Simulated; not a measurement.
# AlCl₃: molecular dynamics (part 1 of 3)

AlCl₃, computed with RKS PBE/def2-SVP.

It belongs to a series of runs on one base structure; here: dynamics from the start.

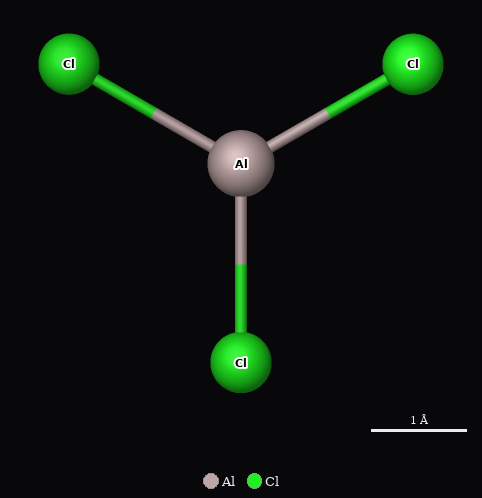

**Figure 1.** The starting structure (ball-and-stick view, seen on its broad side). Sticks mark near contacts. Bond lengths as drawn: Al–Cl 2.09 Å.

Input file:
```yaml
crystal:
  periodic: [false, false, false]
  atoms:
    - { symbol: Al, position_ang: [0.0, 0.0, -9.3e-05] }
    - { symbol: Cl, position_ang: [0.0, 0.0, 2.093326] }
    - { symbol: Cl, position_ang: [1.81307, 0.0, -1.046616] }
    - { symbol: Cl, position_ang: [-1.81307, 0.0, -1.046616] }
basis:
  gaussian: { orbitals: def2-SVP }
hamiltonian:
  xc: pbe
md:
  timestep: 1.0
  n_steps: 250
  ensemble: nvt_langevin
  temperature: 500.0
  initial_velocities: maxwell_boltzmann
  seed: 564173
  friction: 0.01
```

Launch command:
```bash
dft run input.yaml --threads 1 --pin off --max-ram 2048MiB --backend cpu --events-out ev --progress --plain --runs-dir out
```

Log:
```
Engine: dft, aarch64-unknown-linux-gnu
Functional definition: PBE
  parameter kappa = 0.804
  parameter beta = 0.06672455060314922
  exchange = pbe_x(kappa = kappa, mu = beta*pi^2/3)
  correlation = pbe_c(beta = beta)
778 factors; their error is unknown
mean field evaluation 1: about -44136.6029 eV, gradient 1.9e1 eV
mean field evaluation 2: about -44135.8093 eV, gradient 2.6e1 eV
mean field evaluation 4: about -44137.5803 eV, gradient 4.5e-1 eV
mean field evaluation 8: about -44137.5302 eV, gradient 1.3e-3 eV
mean field -44137.53022167 eV, -1622.0243181539 hartree, gradient 5.2e-5 eV, S^2 0.000000; 0 other end points of the search recorded, 0 dependent functions left out
the calculation of the forces begins
reference -44137.53025377 eV, -1622.0243193337 hartree; 32, 32 occupied and 40, 40 virtual orbitals, 778 factors
md step     0: t =     0.00 fs  T =   375.0 K  F+E_penalty+E_count = -44137.53022167 eV  E_kin = 0.193890 eV  (22 SCF iters)
these checks for a lower state are left out or cut short: starts, cluster_reference, orbital_swaps, neighbouring_geometries, increment
778 factors; their error is unknown
mean field evaluation 16: about -44137.5297 eV, gradient 3.1e-2 eV
mean field -44137.52974766 eV, -1622.0243007344 hartree, gradient 2.0e-5 eV, S^2 0.000000; 0 other end points of the search recorded, 0 dependent functions left out
the calculation of the forces begins
reference -44137.52977979 eV, -1622.0243019150 hartree; 32, 32 occupied and 40, 40 virtual orbitals, 778 factors
md step     1: t =     1.00 fs  T =   410.5 K  F+E_penalty+E_count = -44137.52974766 eV  E_kin = 0.212251 eV  (22 SCF iters)
[... from here on the SCF iterations and repeated set-up lines of each step are left out, up to the last step ...]
md step     2: t =     2.00 fs  T =   337.4 K  F+E_penalty+E_count = -44137.52842512 eV  E_kin = 0.174441 eV  (22 SCF iters)
md step     3: t =     3.00 fs  T =   325.8 K  F+E_penalty+E_count = -44137.52655724 eV  E_kin = 0.168455 eV  (23 SCF iters)
md step     4: t =     4.00 fs  T =   328.4 K  F+E_penalty+E_count = -44137.52420239 eV  E_kin = 0.169807 eV  (22 SCF iters)
md step     5: t =     5.00 fs  T =   336.9 K  F+E_penalty+E_count = -44137.52120793 eV  E_kin = 0.174170 eV  (22 SCF iters)
md step     6: t =     6.00 fs  T =   341.1 K  F+E_penalty+E_count = -44137.51738938 eV  E_kin = 0.176349 eV  (22 SCF iters)
md step     7: t =     7.00 fs  T =   341.8 K  F+E_penalty+E_count = -44137.51272202 eV  E_kin = 0.176724 eV  (22 SCF iters)
md step     8: t =     8.00 fs  T =   305.6 K  F+E_penalty+E_count = -44137.50723652 eV  E_kin = 0.158022 eV  (22 SCF iters)
md step     9: t =     9.00 fs  T =   301.7 K  F+E_penalty+E_count = -44137.50132659 eV  E_kin = 0.155977 eV  (22 SCF iters)
md step    10: t =    10.00 fs  T =   331.0 K  F+E_penalty+E_count = -44137.49495974 eV  E_kin = 0.171164 eV  (22 SCF iters)
md step    11: t =    11.00 fs  T =   357.3 K  F+E_penalty+E_count = -44137.48790727 eV  E_kin = 0.184752 eV  (22 SCF iters)
md step    12: t =    12.00 fs  T =   322.9 K  F+E_penalty+E_count = -44137.48044853 eV  E_kin = 0.166973 eV  (22 SCF iters)
md step    13: t =    13.00 fs  T =   280.1 K  F+E_penalty+E_count = -44137.47359541 eV  E_kin = 0.144816 eV  (22 SCF iters)
md step    14: t =    14.00 fs  T =   271.0 K  F+E_penalty+E_count = -44137.46753929 eV  E_kin = 0.140111 eV  (22 SCF iters)
md step    15: t =    15.00 fs  T =   263.3 K  F+E_penalty+E_count = -44137.46208765 eV  E_kin = 0.136156 eV  (23 SCF iters)
md step    16: t =    16.00 fs  T =   266.5 K  F+E_penalty+E_count = -44137.45765100 eV  E_kin = 0.137778 eV  (23 SCF iters)
md step    17: t =    17.00 fs  T =   220.2 K  F+E_penalty+E_count = -44137.45402115 eV  E_kin = 0.113870 eV  (23 SCF iters)
md step    18: t =    18.00 fs  T =   177.1 K  F+E_penalty+E_count = -44137.45175591 eV  E_kin = 0.091579 eV  (20 SCF iters)
md step    19: t =    19.00 fs  T =   184.7 K  F+E_penalty+E_count = -44137.45101433 eV  E_kin = 0.095501 eV  (23 SCF iters)
md step    20: t =    20.00 fs  T =   217.6 K  F+E_penalty+E_count = -44137.45157837 eV  E_kin = 0.112492 eV  (21 SCF iters)
md step    21: t =    21.00 fs  T =   190.5 K  F+E_penalty+E_count = -44137.45265641 eV  E_kin = 0.098509 eV  (20 SCF iters)
md step    22: t =    22.00 fs  T =   177.2 K  F+E_penalty+E_count = -44137.45380283 eV  E_kin = 0.091629 eV  (20 SCF iters)
md step    23: t =    23.00 fs  T =   220.5 K  F+E_penalty+E_count = -44137.45522026 eV  E_kin = 0.114025 eV  (24 SCF iters)
md step    24: t =    24.00 fs  T =   228.3 K  F+E_penalty+E_count = -44137.45648728 eV  E_kin = 0.118043 eV  (24 SCF iters)
md step    25: t =    25.00 fs  T =   220.4 K  F+E_penalty+E_count = -44137.45767473 eV  E_kin = 0.113977 eV  (23 SCF iters)
md step    26: t =    26.00 fs  T =   250.1 K  F+E_penalty+E_count = -44137.45919137 eV  E_kin = 0.129321 eV  (22 SCF iters)
md step    27: t =    27.00 fs  T =   286.2 K  F+E_penalty+E_count = -44137.46083895 eV  E_kin = 0.147995 eV  (22 SCF iters)
md step    28: t =    28.00 fs  T =   290.1 K  F+E_penalty+E_count = -44137.46190358 eV  E_kin = 0.150006 eV  (23 SCF iters)
md step    29: t =    29.00 fs  T =   308.0 K  F+E_penalty+E_count = -44137.46273239 eV  E_kin = 0.159239 eV  (23 SCF iters)
md step    30: t =    30.00 fs  T =   290.2 K  F+E_penalty+E_count = -44137.46338041 eV  E_kin = 0.150047 eV  (24 SCF iters)
md step    31: t =    31.00 fs  T =   308.5 K  F+E_penalty+E_count = -44137.46432791 eV  E_kin = 0.159483 eV  (24 SCF iters)
md step    32: t =    32.00 fs  T =   373.0 K  F+E_penalty+E_count = -44137.46569630 eV  E_kin = 0.192853 eV  (23 SCF iters)
md step    33: t =    33.00 fs  T =   443.5 K  F+E_penalty+E_count = -44137.46708003 eV  E_kin = 0.229301 eV  (25 SCF iters)
md step    34: t =    34.00 fs  T =   492.6 K  F+E_penalty+E_count = -44137.46859861 eV  E_kin = 0.254680 eV  (25 SCF iters)
md step    35: t =    35.00 fs  T =   479.7 K  F+E_penalty+E_count = -44137.46949622 eV  E_kin = 0.248000 eV  (24 SCF iters)
md step    36: t =    36.00 fs  T =   557.9 K  F+E_penalty+E_count = -44137.46934212 eV  E_kin = 0.288435 eV  (25 SCF iters)
md step    37: t =    37.00 fs  T =   499.9 K  F+E_penalty+E_count = -44137.46924186 eV  E_kin = 0.258446 eV  (25 SCF iters)
md step    38: t =    38.00 fs  T =   580.3 K  F+E_penalty+E_count = -44137.47006189 eV  E_kin = 0.300013 eV  (23 SCF iters)
md step    39: t =    39.00 fs  T =   565.5 K  F+E_penalty+E_count = -44137.47110886 eV  E_kin = 0.292391 eV  (22 SCF iters)
md step    40: t =    40.00 fs  T =   642.1 K  F+E_penalty+E_count = -44137.47157300 eV  E_kin = 0.331973 eV  (24 SCF iters)
md step    41: t =    41.00 fs  T =   631.4 K  F+E_penalty+E_count = -44137.47130825 eV  E_kin = 0.326458 eV  (24 SCF iters)
md step    42: t =    42.00 fs  T =   633.0 K  F+E_penalty+E_count = -44137.47053868 eV  E_kin = 0.327271 eV  (23 SCF iters)
md step    43: t =    43.00 fs  T =   593.5 K  F+E_penalty+E_count = -44137.46973826 eV  E_kin = 0.306838 eV  (23 SCF iters)
md step    44: t =    44.00 fs  T =   512.1 K  F+E_penalty+E_count = -44137.46828202 eV  E_kin = 0.264798 eV  (24 SCF iters)
md step    45: t =    45.00 fs  T =   584.2 K  F+E_penalty+E_count = -44137.46743259 eV  E_kin = 0.302057 eV  (23 SCF iters)
md step    46: t =    46.00 fs  T =   505.4 K  F+E_penalty+E_count = -44137.46776831 eV  E_kin = 0.261317 eV  (22 SCF iters)
md step    47: t =    47.00 fs  T =   546.3 K  F+E_penalty+E_count = -44137.46780853 eV  E_kin = 0.282462 eV  (22 SCF iters)
md step    48: t =    48.00 fs  T =   587.3 K  F+E_penalty+E_count = -44137.46826939 eV  E_kin = 0.303638 eV  (22 SCF iters)
md step    49: t =    49.00 fs  T =   647.4 K  F+E_penalty+E_count = -44137.46986246 eV  E_kin = 0.334727 eV  (22 SCF iters)
md step    50: t =    50.00 fs  T =   602.7 K  F+E_penalty+E_count = -44137.47140855 eV  E_kin = 0.311604 eV  (22 SCF iters)
md step    51: t =    51.00 fs  T =   640.4 K  F+E_penalty+E_count = -44137.47213372 eV  E_kin = 0.331101 eV  (22 SCF iters)
md step    52: t =    52.00 fs  T =   645.2 K  F+E_penalty+E_count = -44137.47235144 eV  E_kin = 0.333581 eV  (22 SCF iters)
md step    53: t =    53.00 fs  T =   544.3 K  F+E_penalty+E_count = -44137.47187446 eV  E_kin = 0.281440 eV  (22 SCF iters)
md step    54: t =    54.00 fs  T =   494.8 K  F+E_penalty+E_count = -44137.47060048 eV  E_kin = 0.255809 eV  (22 SCF iters)
md step    55: t =    55.00 fs  T =   527.7 K  F+E_penalty+E_count = -44137.46835987 eV  E_kin = 0.272858 eV  (22 SCF iters)
md step    56: t =    56.00 fs  T =   539.8 K  F+E_penalty+E_count = -44137.46440689 eV  E_kin = 0.279118 eV  (22 SCF iters)
md step    57: t =    57.00 fs  T =   453.9 K  F+E_penalty+E_count = -44137.45847551 eV  E_kin = 0.234663 eV  (22 SCF iters)
md step    58: t =    58.00 fs  T =   468.1 K  F+E_penalty+E_count = -44137.45107185 eV  E_kin = 0.242038 eV  (23 SCF iters)
md step    59: t =    59.00 fs  T =   417.5 K  F+E_penalty+E_count = -44137.44321754 eV  E_kin = 0.215877 eV  (22 SCF iters)
md step    60: t =    60.00 fs  T =   348.0 K  F+E_penalty+E_count = -44137.43552917 eV  E_kin = 0.179921 eV  (22 SCF iters)
md step    61: t =    61.00 fs  T =   372.9 K  F+E_penalty+E_count = -44137.42748856 eV  E_kin = 0.192801 eV  (22 SCF iters)
md step    62: t =    62.00 fs  T =   362.4 K  F+E_penalty+E_count = -44137.41837143 eV  E_kin = 0.187350 eV  (22 SCF iters)
md step    63: t =    63.00 fs  T =   387.3 K  F+E_penalty+E_count = -44137.40814227 eV  E_kin = 0.200246 eV  (22 SCF iters)
md step    64: t =    64.00 fs  T =   355.8 K  F+E_penalty+E_count = -44137.39770891 eV  E_kin = 0.183985 eV  (22 SCF iters)
md step    65: t =    65.00 fs  T =   365.3 K  F+E_penalty+E_count = -44137.38758775 eV  E_kin = 0.188879 eV  (22 SCF iters)
md step    66: t =    66.00 fs  T =   288.4 K  F+E_penalty+E_count = -44137.37865224 eV  E_kin = 0.149108 eV  (23 SCF iters)
md step    67: t =    67.00 fs  T =   325.4 K  F+E_penalty+E_count = -44137.37067540 eV  E_kin = 0.168270 eV  (24 SCF iters)
md step    68: t =    68.00 fs  T =   332.0 K  F+E_penalty+E_count = -44137.36296583 eV  E_kin = 0.171642 eV  (24 SCF iters)
md step    69: t =    69.00 fs  T =   374.3 K  F+E_penalty+E_count = -44137.35781600 eV  E_kin = 0.193547 eV  (24 SCF iters)
md step    70: t =    70.00 fs  T =   360.8 K  F+E_penalty+E_count = -44137.35681834 eV  E_kin = 0.186546 eV  (23 SCF iters)
md step    71: t =    71.00 fs  T =   340.3 K  F+E_penalty+E_count = -44137.35930166 eV  E_kin = 0.175929 eV  (24 SCF iters)
md step    72: t =    72.00 fs  T =   327.2 K  F+E_penalty+E_count = -44137.36419555 eV  E_kin = 0.169177 eV  (24 SCF iters)
md step    73: t =    73.00 fs  T =   292.1 K  F+E_penalty+E_count = -44137.37029844 eV  E_kin = 0.151035 eV  (25 SCF iters)
md step    74: t =    74.00 fs  T =   314.8 K  F+E_penalty+E_count = -44137.37795747 eV  E_kin = 0.162761 eV  (25 SCF iters)
md step    75: t =    75.00 fs  T =   299.3 K  F+E_penalty+E_count = -44137.38704931 eV  E_kin = 0.154761 eV  (25 SCF iters)
md step    76: t =    76.00 fs  T =   361.5 K  F+E_penalty+E_count = -44137.39762544 eV  E_kin = 0.186909 eV  (25 SCF iters)
md step    77: t =    77.00 fs  T =   401.4 K  F+E_penalty+E_count = -44137.40904411 eV  E_kin = 0.207540 eV  (24 SCF iters)
md step    78: t =    78.00 fs  T =   379.5 K  F+E_penalty+E_count = -44137.41961391 eV  E_kin = 0.196200 eV  (22 SCF iters)
md step    79: t =    79.00 fs  T =   392.0 K  F+E_penalty+E_count = -44137.42918055 eV  E_kin = 0.202657 eV  (22 SCF iters)
md step    80: t =    80.00 fs  T =   385.8 K  F+E_penalty+E_count = -44137.43740423 eV  E_kin = 0.199475 eV  (22 SCF iters)
md step    81: t =    81.00 fs  T =   398.8 K  F+E_penalty+E_count = -44137.44442138 eV  E_kin = 0.206178 eV  (22 SCF iters)
md step    82: t =    82.00 fs  T =   376.9 K  F+E_penalty+E_count = -44137.45023262 eV  E_kin = 0.194882 eV  (22 SCF iters)
md step    83: t =    83.00 fs  T =   478.4 K  F+E_penalty+E_count = -44137.45493959 eV  E_kin = 0.247361 eV  (22 SCF iters)
md step    84: t =    84.00 fs  T =   517.7 K  F+E_penalty+E_count = -44137.45757904 eV  E_kin = 0.267682 eV  (22 SCF iters)
md step    85: t =    85.00 fs  T =   512.1 K  F+E_penalty+E_count = -44137.45760222 eV  E_kin = 0.264766 eV  (23 SCF iters)
md step    86: t =    86.00 fs  T =   552.4 K  F+E_penalty+E_count = -44137.45549162 eV  E_kin = 0.285629 eV  (22 SCF iters)
md step    87: t =    87.00 fs  T =   573.1 K  F+E_penalty+E_count = -44137.45065167 eV  E_kin = 0.296304 eV  (22 SCF iters)
md step    88: t =    88.00 fs  T =   555.5 K  F+E_penalty+E_count = -44137.44192310 eV  E_kin = 0.287213 eV  (22 SCF iters)
md step    89: t =    89.00 fs  T =   526.8 K  F+E_penalty+E_count = -44137.43030729 eV  E_kin = 0.272398 eV  (22 SCF iters)
md step    90: t =    90.00 fs  T =   573.4 K  F+E_penalty+E_count = -44137.41768499 eV  E_kin = 0.296482 eV  (22 SCF iters)
md step    91: t =    91.00 fs  T =   560.3 K  F+E_penalty+E_count = -44137.40435816 eV  E_kin = 0.289705 eV  (22 SCF iters)
md step    92: t =    92.00 fs  T =   495.3 K  F+E_penalty+E_count = -44137.39062571 eV  E_kin = 0.256113 eV  (22 SCF iters)
md step    93: t =    93.00 fs  T =   462.5 K  F+E_penalty+E_count = -44137.37776375 eV  E_kin = 0.239112 eV  (23 SCF iters)
md step    94: t =    94.00 fs  T =   423.8 K  F+E_penalty+E_count = -44137.36474764 eV  E_kin = 0.219100 eV  (22 SCF iters)
md step    95: t =    95.00 fs  T =   384.7 K  F+E_penalty+E_count = -44137.35186103 eV  E_kin = 0.198888 eV  (23 SCF iters)
md step    96: t =    96.00 fs  T =   351.4 K  F+E_penalty+E_count = -44137.34014932 eV  E_kin = 0.181685 eV  (23 SCF iters)
md step    97: t =    97.00 fs  T =   289.4 K  F+E_penalty+E_count = -44137.32955140 eV  E_kin = 0.149625 eV  (23 SCF iters)
md step    98: t =    98.00 fs  T =   235.7 K  F+E_penalty+E_count = -44137.32137413 eV  E_kin = 0.121870 eV  (23 SCF iters)
md step    99: t =    99.00 fs  T =   209.4 K  F+E_penalty+E_count = -44137.31643848 eV  E_kin = 0.108284 eV  (23 SCF iters)
md step   100: t =   100.00 fs  T =   190.0 K  F+E_penalty+E_count = -44137.31393376 eV  E_kin = 0.098216 eV  (23 SCF iters)
md step   101: t =   101.00 fs  T =   273.9 K  F+E_penalty+E_count = -44137.31358013 eV  E_kin = 0.141600 eV  (22 SCF iters)
md step   102: t =   102.00 fs  T =   337.8 K  F+E_penalty+E_count = -44137.31485747 eV  E_kin = 0.174664 eV  (23 SCF iters)
md step   103: t =   103.00 fs  T =   350.4 K  F+E_penalty+E_count = -44137.31596894 eV  E_kin = 0.181186 eV  (22 SCF iters)
md step   104: t =   104.00 fs  T =   440.8 K  F+E_penalty+E_count = -44137.31733942 eV  E_kin = 0.227933 eV  (23 SCF iters)
md step   105: t =   105.00 fs  T =   515.1 K  F+E_penalty+E_count = -44137.32106813 eV  E_kin = 0.266334 eV  (24 SCF iters)
md step   106: t =   106.00 fs  T =   511.2 K  F+E_penalty+E_count = -44137.32609287 eV  E_kin = 0.264332 eV  (24 SCF iters)
md step   107: t =   107.00 fs  T =   515.1 K  F+E_penalty+E_count = -44137.33171751 eV  E_kin = 0.266328 eV  (23 SCF iters)
md step   108: t =   108.00 fs  T =   529.9 K  F+E_penalty+E_count = -44137.33811067 eV  E_kin = 0.274004 eV  (24 SCF iters)
md step   109: t =   109.00 fs  T =   546.3 K  F+E_penalty+E_count = -44137.34401157 eV  E_kin = 0.282481 eV  (23 SCF iters)
md step   110: t =   110.00 fs  T =   517.9 K  F+E_penalty+E_count = -44137.34842231 eV  E_kin = 0.267801 eV  (23 SCF iters)
md step   111: t =   111.00 fs  T =   550.4 K  F+E_penalty+E_count = -44137.35171572 eV  E_kin = 0.284573 eV  (22 SCF iters)
md step   112: t =   112.00 fs  T =   492.4 K  F+E_penalty+E_count = -44137.35449112 eV  E_kin = 0.254614 eV  (22 SCF iters)
md step   113: t =   113.00 fs  T =   434.5 K  F+E_penalty+E_count = -44137.35700616 eV  E_kin = 0.224670 eV  (23 SCF iters)
```

Run time: the PBE/def2-SVP dynamics run behind this (4 atoms in its input) took 6.8 min of wall time on one thread of Arm Neoverse V1, with a peak memory of 0.12 GiB. The host was shared, so the time is rough. The program was a development build.
